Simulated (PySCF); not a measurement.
**CH5AlF3N: NMR shielding calculation**

System: CH5AlF3N, SMILES [NH3+][AlH2-][C](F)(F)F.
Method: GIAO PBE0/pcSseg-1 NMR shielding, non-relativistic, gas phase (PySCF 2.14.0).

The geometry comes from this level: GFN2-xTB. Figures and captions count atoms from 1; the log counts them from 0 in places.

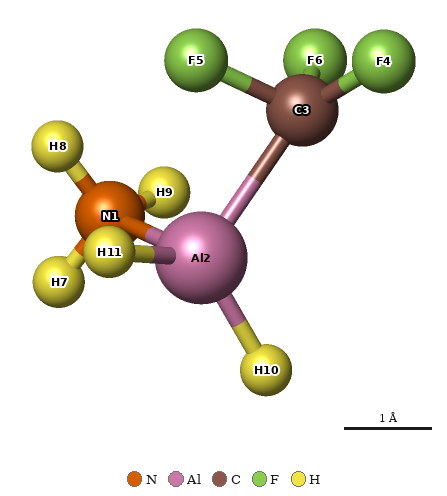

The input geometry (ball-and-stick view, seen at a tilt; atoms are numbered from 1 in the order of the input). Sticks mark near contacts. Bond lengths as drawn: Al–C 2.07 Å, Al–H 1.54 Å, Al–N 2.04 Å, C–F 1.34 to 1.43 Å and H–N 1.02 Å.

**Input**
```
{"job": {"kind": "nmr", "xc": "PBE0", "basis": "pcSseg-1"}, "charge": 0, "multiplicity": 1}
N      1.407670    -0.279602     0.225260
Al    -0.015983     1.039675    -0.408159
C     -1.483209    -0.410589    -0.226722
F     -2.815709    -0.383319    -0.348261
F     -1.246258    -0.107639     1.145836
F     -1.139987    -1.732056    -0.288471
H      2.357383     0.058463     0.082200
H      1.286510    -0.457528     1.224911
H      1.319024    -1.177291    -0.256404
H      0.361739     1.336927    -1.872182
H     -0.025756     2.115630     0.696029
```

The first line tells a small driver script what to run in PySCF; the rest is the geometry in Å.

Launch command:
```bash
OMP_NUM_THREADS=1 python <driver script> task.json out
```

**What the program printed**
```
coarse grid: 10136 points
cycle   1  E = -637.1249850568  dE =  4.927e-01  |g| = 8.135e-01  |ddm| = 2.740e+00
cycle   2  E = -637.0124113425  dE =  1.126e-01  |g| = 1.216e+00  |ddm| = 9.334e-01
cycle   3  E = -637.2373833131  dE = -2.250e-01  |g| = 6.010e-02  |ddm| = 5.543e-01
cycle   4  E = -637.2378345992  dE = -4.513e-04  |g| = 4.063e-02  |ddm| = 5.944e-02
cycle   5  E = -637.2380787702  dE = -2.442e-04  |g| = 8.167e-03  |ddm| = 2.379e-02
cycle   6  E = -637.2380889551  dE = -1.018e-05  |g| = 2.074e-03  |ddm| = 5.565e-03
cycle   7  E = -637.2380897195  dE = -7.645e-07  |g| = 5.797e-04  |ddm| = 1.585e-03
final grid: 95768 points
cycle   8  E = -637.2878136577  dE = -4.022e-05  |g| = 7.852e-03  |ddm| = 1.556e-02
cycle   9  E = -637.2878042989  dE =  9.359e-06  |g| = 1.093e-02  |ddm| = 1.042e-02
cycle  10  E = -637.2878256155  dE = -2.132e-05  |g| = 5.497e-04  |ddm| = 5.597e-03
cycle  11  E = -637.2878256481  dE = -3.260e-08  |g| = 2.865e-04  |ddm| = 4.528e-04
cycle  12  E = -637.2878256600  dE = -1.194e-08  |g| = 6.999e-05  |ddm| = 1.692e-04
cycle  13  E = -637.2878256608  dE = -8.354e-10  |g| = 1.973e-05  |ddm| = 5.206e-05
```

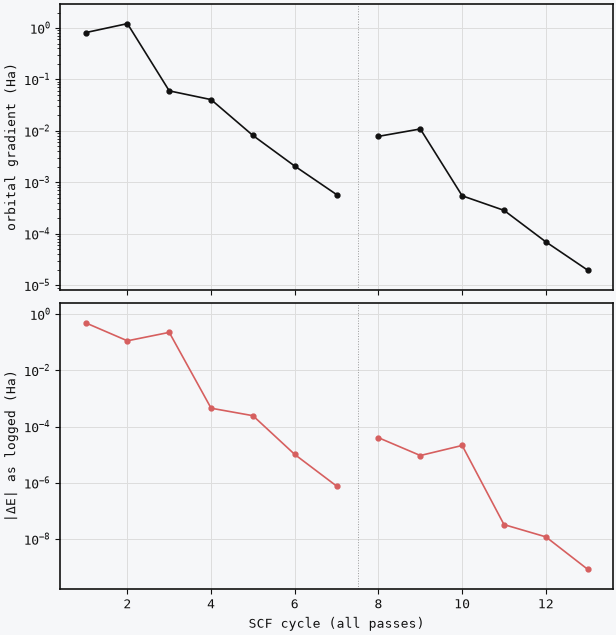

Convergence of the self-consistent field: orbital gradient and size of the energy change against the SCF cycle. The dotted line marks the change from a coarse to the final integration grid. The first 7 cycles use a coarse grid, the final grid takes over at cycle 8, and the field converges after 13 cycles in all.

```
converged SCF energy = -637.2878256608

GIAO shielding tensors (ppm)
atom      isotropic    diamagn.    paramagn.     s11        s22        s33       span
  0 N      235.079     316.615     -81.537    223.235    235.387    246.615     23.380
  1 Al     438.819     792.936    -354.117    391.003    424.097    501.356    110.352
  2 C       33.448     248.196    -214.748     20.103     24.917     55.323     35.220
  3 F      243.387     471.581    -228.194    138.067    271.639    320.456    182.389
  4 F      197.637     479.998    -282.361     56.624    219.819    316.467    259.843
  5 F      245.253     475.985    -230.732    131.473    267.761    336.524    205.051
  6 H       29.597      28.312       1.286     23.860     24.153     40.779     16.919
  7 H       28.913      29.879      -0.966     22.821     25.945     37.974     15.153
  8 H       28.716      29.838      -1.121     21.867     26.198     38.084     16.217
  9 H       27.649      28.631      -0.982     24.768     25.309     32.871      8.103
 10 H       27.538      29.101      -1.563     24.657     25.694     32.262      7.605
```

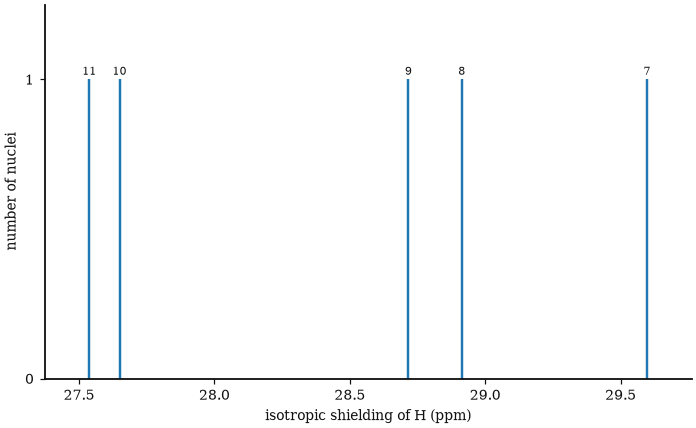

Isotropic shieldings of the hydrogen nuclei in this fixed geometry, labelled by atom number; shielding grows to the right, so chemical shift grows to the left. The least shielded is H11 (27.5 ppm), the most shielded H7 (29.6 ppm).

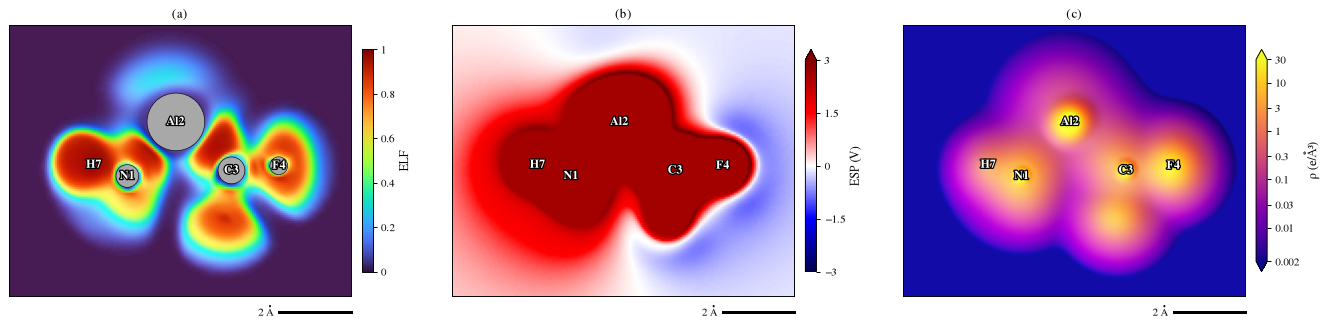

(a) ELF; (b) electrostatic potential; (c) electron density on the plane of atoms N1, Al2 and C3. Grey discs, where drawn, cover atomic cores. Al–N (2.04 Å): ρ is about 0.49 e/Å³ halfway; the ELF peaks at about 0.95 in the valence shell of N, 0.7 Å from its nucleus, and is about 0.75 at the midpoint. C–Al (2.07 Å): ρ at the midpoint is about 0.58 e/Å³; the ELF peaks at about 1 in the valence shell of C, 0.8 Å from its nucleus, and is about 0.90 at the midpoint.

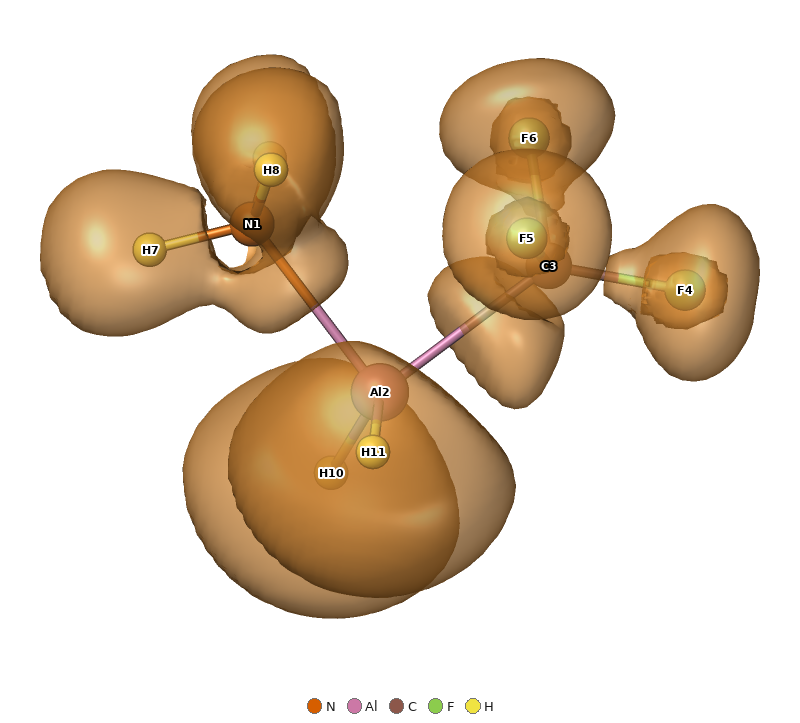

Isosurface of the ELF at 0.75 (orange), seen at a tilt. Core shells and regions of very low density are left out. Al–N (2.04 Å): the ELF peaks at about 0.95 in the valence shell of N, 0.7 Å from its nucleus, and is about 0.75 at the midpoint.

**Results in brief**

| quantity | value |
| --- | --- |
| outcome | converged |
| total energy | −637.287826 hartree |
| HOMO | −7.50 eV |
| LUMO | −0.29 eV |
| dipole moment | 5.77 D |
| isotropic shielding, N | 235.1 ppm |
| isotropic shielding, Al | 438.8 ppm |
| isotropic shielding, C | 33.4 ppm |
| isotropic shielding, F | 197.6 to 245.3 ppm |
| isotropic shielding, H | 27.5 to 29.6 ppm |
| hardware | 1 CPU thread, shared host |
| wall time | 8 s |
| peak memory | 0.63 GiB |

Hardware: one thread of AMD EPYC 9R45. The machine was shared with other jobs.
